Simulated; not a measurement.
**Run report: GaOs3, single-point calculation**

- system: GaOs3 (Pm-3n, 8 atoms in the cell)
- method: DFT, PBE, plane waves, PAW, no spin polarisation

The structure was made by swapping elements on the sites of another compound; it need not be a known phase. Figures and captions count atoms from 1; the log counts them from 0 in places.

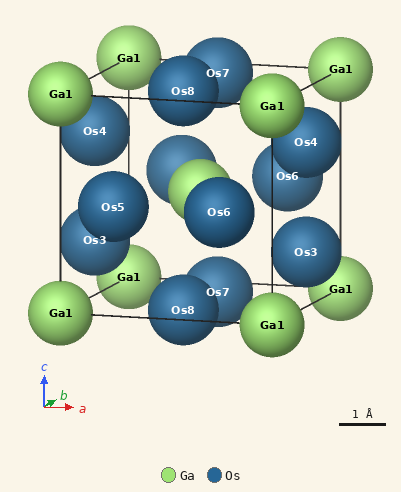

Fig. 1: The input geometry (spheres-only view of the cell of the calculation, seen slightly off an axis; atoms are numbered from 1 in the order of the input).

Input file
```yaml
crystal:
  lattice:
    - [4.9093313688, 0.0, 0.0]
    - [0.0, 4.9093313688, 0.0]
    - [0.0, 0.0, 4.9093313688]
  atoms:
    - { symbol: Ga, position: [0.0, 0.0, 0.0] }
    - { symbol: Ga, position: [0.5, 0.5, 0.5] }
    - { symbol: Os, position: [0.0, 0.5, 0.25] }
    - { symbol: Os, position: [0.0, 0.5, 0.75] }
    - { symbol: Os, position: [0.25, 0.0, 0.5] }
    - { symbol: Os, position: [0.75, 0.0, 0.5] }
    - { symbol: Os, position: [0.5, 0.75, 0.0] }
    - { symbol: Os, position: [0.5, 0.25, 0.0] }
basis:
  ecutwfc: 420
kpoints:
  mp_grid: { grid: [8, 8, 8] }
hamiltonian:
  xc: pbe
scf:
  occupations: { method: gaussian, width: 0.1 }
  eigensolver: { kind: davidson }
output:
  forces: true
  eigenvalues: true
  stress: true
```

Launched with:
```bash
dft run input.yaml --threads 1 --pin off --max-ram 2560MiB --backend cpu --events-out ev --progress --plain --runs-dir out
```

Log
```
Engine: dft, aarch64-unknown-linux-gnu
Pseudopotentials: kind: paw
Pseudopotential: Ga, paw, valence charge 13, recommended cutoff 420 eV (normal), Ga.paw
Pseudopotential: Os, paw, valence charge 16, recommended cutoff 420 eV (normal), Os.paw
Functional definition: PBE
  parameter kappa = 0.804
  parameter beta = 0.06672455060314922
  exchange = pbe_x(kappa = kappa, mu = beta*pi^2/3)
  correlation = pbe_c(beta = beta)
Crystal: 8 atoms, lattice volume = 118.322 Å³
Basis set: ecut = 420 eV, 2325 PW (Γ), exchange–correlation on 72×72×72 points (8 copies of the dense FFT grid, shifted against one another)
Bands: 74, of which v1, the nominal top of the filled ones, is band 61 counted from 1 (60 counted from 0)
Symmetry: 48 space group operations
Space group: Pm-3n (ITA 223), of the structure as read, at distance tolerance 4.9e-5 Å
k-points: 35 of 512
Non-local potential: Ga, projectors of the file, l = 0: 2, l = 1: 2, l = 2: 3, l = 3: 1
Non-local potential: Os, projectors of the file, l = 0: 3, l = 1: 2, l = 2: 2, l = 3: 1
PAW form: soft (Blöchl's): semilocal exchange-correlation on the pseudo side does not see the compensation charge
PAW one-centre angular grid: Ga, 590 points (default); XC on 64 Gauss nodes
PAW one-centre angular grid: Os, 590 points (default); XC on 64 Gauss nodes
Initial density: superposition of atomic densities (neutral atoms: chi_scale 0, normalization atom), corrected by the library's trained network
Initial wavefunctions: pseudopotential atomic-orbital guess
Functional: x = pbe(κ = 0.804, μ = 0.2195149727645171), c = pbe(β = 0.06672455060314922)
SCF iter   1: F=—  HF=-75867.776738 eV  |F-HF|=—  |Δ(HF+E_count)|=         —  Δρ=9.69e-3  dr2=6.08e-2  ethr=1.77e-3  ⟨swp⟩=5.3  Hψ=10023  notcnv=0
preconditioner: auto → Kerker (q_TF=auto, 2.742 Å⁻¹)  [metal: Δε(μ)=0.019 eV  Ē_g=9.182 eV  σ=0.100 eV  W_gap=0.10  n_scr=32 (ndim 8)  ℏωp=29.4 eV  f_vac=0.000  D(μ)=8.65/eV (n_scr^D=92)]
SCF iter   2: F=—  HF=-75867.769208 eV  |F-HF|=—  |Δ(HF+E_count)|=   7.53e-3  Δρ=5.37e-3  dr2=2.10e-2  ethr=4.98e-5  ⟨swp⟩=2.0  Hψ=4769  notcnv=0
iter 3 solved again at ethr=1.94e-7 eV; its pass at ethr=1.72e-5 eV (dr2=2.37e-4 eV) is discarded
SCF iter   3: F=—  HF=-75867.765200 eV  |F-HF|=—  |Δ(HF+E_count)|=   4.01e-3  Δρ=6.84e-4  dr2=2.68e-4  ethr=1.94e-7  ⟨swp⟩=3.7  Hψ=11034  notcnv=0
SCF iter   4: F=—  HF=-75867.765139 eV  |F-HF|=—  |Δ(HF+E_count)|=   6.09e-5  Δρ=3.53e-4  dr2=7.42e-5  ethr=1.94e-7  ⟨swp⟩=4.0  Hψ=5835  notcnv=0
SCF iter   5: F=—  HF=-75867.765080 eV  |F-HF|=—  |Δ(HF+E_count)|=   5.83e-5  Δρ=7.12e-5  dr2=4.61e-6  ethr=6.08e-8  ⟨swp⟩=4.0  Hψ=5512  notcnv=0
SCF iter   6: F=—  HF=-75867.765042 eV  |F-HF|=—  |Δ(HF+E_count)|=   3.85e-5  Δρ=2.30e-5  dr2=2.61e-7  ethr=3.77e-9  ⟨swp⟩=3.1  Hψ=5375  notcnv=0
SCF iter   7: F=-75867.765042 eV  HF=-75867.765042 eV  |F-HF|=3.89e-9  |Δ(HF+E_count)|=   1.15e-7  Δρ=2.87e-6  dr2=7.39e-9  ethr=2.14e-10  ⟨swp⟩=3.0  Hψ=5588  notcnv=0
SCF 1 converged in 7 iterations: F = -75867.765042 eV  dr2 = 7.39e-9
  Residual-converged pass: ⟨swp⟩=3.0  Hψ=5248  notcnv=0  max |occ|·‖R‖ = 6.6e-6 eV (tolerance 6.7e-6 eV)  dr2=7.88e-9  dr2_onsite=3.35e-9  max |Δocc| = 5.2e-9
  greatest PAW one-centre occupation: 1.000 electrons in one spin orbital (limit 2), on the Os atom at site 3 (counted from 0), in its partial waves of l = 0
SCF converged after 7 iterations
Free energy (F): -75867.765042 eV
Harris-Foulkes:  -75867.765042 eV  (|F-HF|=3.89e-9)
Internal energy: -75867.720512 eV  (E = F + TS)
E sigma→0 (E₀):  -75867.742777 eV
Entropy (-TS):   -0.044530 eV (-5.566 meV/atom)
Fermi energy:    21.890375 eV
--- Per-component energies (eV) ---
  E_band       = -549.257718
  E_kinetic    = 3618.596650
  E_local      = -8402.248501  (includes V_loc(G=0)·N_el)
  E_nonlocal   = 840.790794
  E_hartree    = 3651.701486
  E_xc         = -1736.777532
  E_vxc        = -1818.284254  (∫ρ·V_xc dr)
  E_paw        = -58055.754023  (= ΣΔE_a)
  E_vpaw       = -2091.516126  (= ΣTr[D̂ρ^β])
  E_aug_tail   = -0.000717  (compensation charges beyond the density's cutoff)
  E_ewald      = -15784.028668
  E_smearing   = -0.044530  (= −TS)
  E_closure    = 0.000000  (closes the sum)
  Σ components = -75867.765042   (vs F -75867.765042, Δ=0.00e0)
--- Forces (eV/Å), atoms counted from 1 ---
  atom   1  Ga     0.00000000     0.00000000    -0.00000000
  atom   2  Ga     0.00000000    -0.00000000     0.00000000
  atom   3  Os    -0.00000000     0.00000000    -0.00000000
  atom   4  Os    -0.00000000     0.00000000    -0.00000000
  atom   5  Os    -0.00000000     0.00000000     0.00000000
  atom   6  Os    -0.00000000    -0.00000000     0.00000000
  atom   7  Os    -0.00000000    -0.00000000     0.00000000
  atom   8  Os     0.00000000    -0.00000000     0.00000000
  max |Σ_I F_I| component: 6.48e-17 eV/Å
--- Stress (GPa, compression-positive) ---
       -0.046538      -0.000000       0.000000
       -0.000000      -0.046538       0.000000
        0.000000       0.000000      -0.046538
  P = ⅓ Tr σ = -0.0465 GPa (-0.465 kbar)
--- Band table (eV; the first three rows and the last of 35) ---
  k-point 0: bands = ["-64.6704", "-64.6475", "-64.6475", "-64.5395", "-64.5395", "-64.5395", "-24.9527", "-24.9527", "-24.8531", "-24.1980", "-24.1980", "-24.1980", "-23.9540", "-23.9540", "-23.9540", "-23.9492", "-23.9492", "-23.9492", "-23.8787", "-23.8787", "-23.8787", "-23.5143", "-23.5143", "-23.5143", "6.5923", "6.5923", "6.6212", "6.6212", "6.6311", "6.6311", "6.6311", "6.6550", "6.6550", "6.6550", "10.2357", "13.3820", "15.0597", "15.0597", "15.4809", "15.4809", "15.4809", "15.8363", "16.3221", "16.3221", "16.3221", "17.5335", "17.6168", "17.6168", "17.6168", "18.4893", "18.4893", "18.4893", "18.6957", "18.6957", "21.3063", "21.3063", "21.3063", "22.3357", "22.3357", "22.7720", "22.7720", "22.7720", "22.8106", "22.8106", "22.8106", "23.0200", "23.0200", "23.7244", "24.9305", "25.0863", "25.0863", "25.0863", "27.9482", "27.9482"]
  k-point 1: bands = ["-64.6685", "-64.6481", "-64.6444", "-64.5439", "-64.5395", "-64.5395", "-24.9509", "-24.9270", "-24.8322", "-24.1962", "-24.1962", "-24.1879", "-23.9730", "-23.9730", "-23.9629", "-23.9465", "-23.9285", "-23.9285", "-23.8822", "-23.8822", "-23.8814", "-23.5715", "-23.5144", "-23.5144", "6.5922", "6.5951", "6.6196", "6.6212", "6.6303", "6.6303", "6.6318", "6.6529", "6.6529", "6.6539", "10.3637", "13.2897", "14.9595", "15.1038", "15.5367", "15.5367", "15.7326", "15.8358", "16.3517", "16.3840", "16.3840", "17.2979", "17.4665", "17.4665", "17.5842", "18.4791", "18.6658", "18.6658", "18.7963", "18.8209", "21.2024", "21.2621", "21.2621", "22.1215", "22.1953", "22.6484", "22.6484", "22.7593", "22.7593", "22.8411", "22.9123", "22.9385", "22.9944", "23.9341", "24.3076", "24.9208", "24.9208", "25.8566", "27.5123", "27.7871"]
  k-point 2: bands = ["-64.6644", "-64.6499", "-64.6344", "-64.5564", "-64.5395", "-64.5395", "-24.9456", "-24.9097", "-24.7153", "-24.1918", "-24.1918", "-24.1594", "-23.9885", "-23.9881", "-23.9881", "-23.9389", "-23.9103", "-23.9103", "-23.8896", "-23.8896", "-23.8891", "-23.7322", "-23.5147", "-23.5147", "6.5927", "6.6020", "6.6150", "6.6210", "6.6271", "6.6271", "6.6339", "6.6487", "6.6487", "6.6508", "10.7351", "13.0552", "14.6690", "14.8950", "15.6903", "15.6903", "16.3276", "16.3758", "16.3858", "16.4685", "16.4685", "16.8194", "17.3510", "17.3510", "17.7269", "18.4354", "18.8408", "18.8408", "18.9309", "18.9677", "20.7976", "21.1868", "21.1868", "21.8134", "21.9399", "22.4106", "22.4106", "22.4696", "22.5429", "22.6843", "22.6843", "23.0698", "23.1358", "23.7841", "24.4490", "24.4490", "24.5732", "26.4947", "27.2201", "27.4909"]
  k-point 34: bands = ["-64.5975", "-64.5975", "-64.5975", "-64.5975", "-64.5975", "-64.5975", "-24.2615", "-24.2615", "-24.2615", "-24.2615", "-24.2615", "-24.2615", "-24.1391", "-24.1391", "-23.9755", "-23.9755", "-23.9755", "-23.9755", "-23.9755", "-23.9755", "-23.9251", "-23.9251", "-23.9251", "-23.9251", "6.6130", "6.6130", "6.6130", "6.6130", "6.6191", "6.6191", "6.6191", "6.6191", "6.6191", "6.6191", "13.5819", "13.5819", "15.7274", "15.7274", "15.7274", "15.7274", "15.7274", "15.7274", "17.5366", "17.5366", "17.5366", "17.5366", "17.5366", "17.5366", "18.8953", "18.8953", "18.8953", "18.8953", "18.8953", "18.8953", "18.9728", "18.9728", "18.9728", "18.9728", "21.4304", "21.4304", "21.4304", "21.4304", "21.4304", "21.4304", "22.6146", "22.6146", "22.6146", "22.6146", "22.6146", "22.6146", "23.0645", "23.0645", "29.7668", "29.7668"]
```

Key numbers

| quantity | value |
| --- | --- |
| outcome | converged |
| space group (tolerance 0.01 Å) | Pm-3n (223) |
| electrons treated | 122 |
| free energy | −75867.7650 eV |
| Fermi energy | 21.890 eV |
| gap on the k-point mesh | none (metallic) |
| pressure | −0.05 GPa |
| largest force (length of the vector) | under 0.001 eV/Å |
| hardware | 1 thread of Arm Neoverse N1, 98 GiB of memory available, shared host |
| wall time | 50 s |
| peak memory | 0.49 GiB |

Remarks

Settings chosen away from the usual ones: scf.eigensolver.kind set to davidson. Spin–orbit coupling is left out, which matters for Os.
